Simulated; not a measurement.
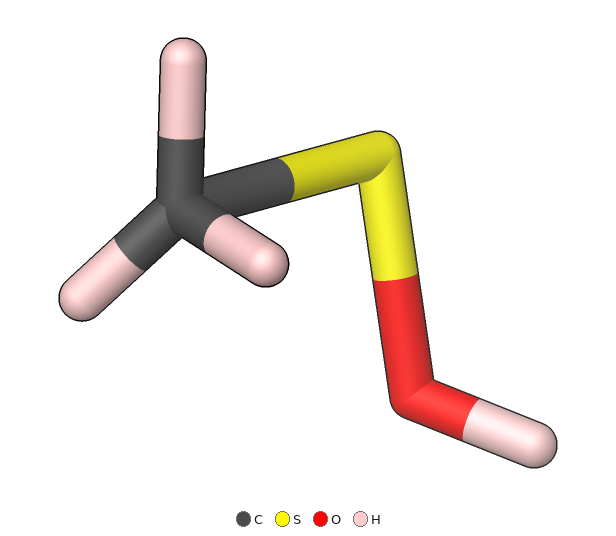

Geometry: atoms displaced at random (about 0.1 Å) from a stationary point of GFN2-xTB. Program: an electronic-structure code.

At this fixed geometry, give dipole (D) at these levels: CAM-B3LYP-D4/def2-TZVPP; PBE-D4/def2-TZVPP; PBE0-D4/def2-TZVPP; RHF-CCSD(T) (frozen core)/def2-TZVPP; SPW92 (LDA)/def2-TZVPP; r2SCAN-D4/def2-TZVPP; ωB97M-V/def2-TZVPP.

```csv
level,dipole (D)
CAM-B3LYP-D4/def2-TZVPP,1.77
PBE-D4/def2-TZVPP,1.67
PBE0-D4/def2-TZVPP,1.75
RHF-CCSD(T) (frozen core)/def2-TZVPP,1.70
SPW92 (LDA)/def2-TZVPP,1.72
r2SCAN-D4/def2-TZVPP,1.75
ωB97M-V/def2-TZVPP,1.74
```

Timing: 7 timed runs behind this (inputs of 7 atoms) took 0.55 to 53 s of wall time each (median 1.1 s), on 4 threads (processor not recorded). The program was a development build.
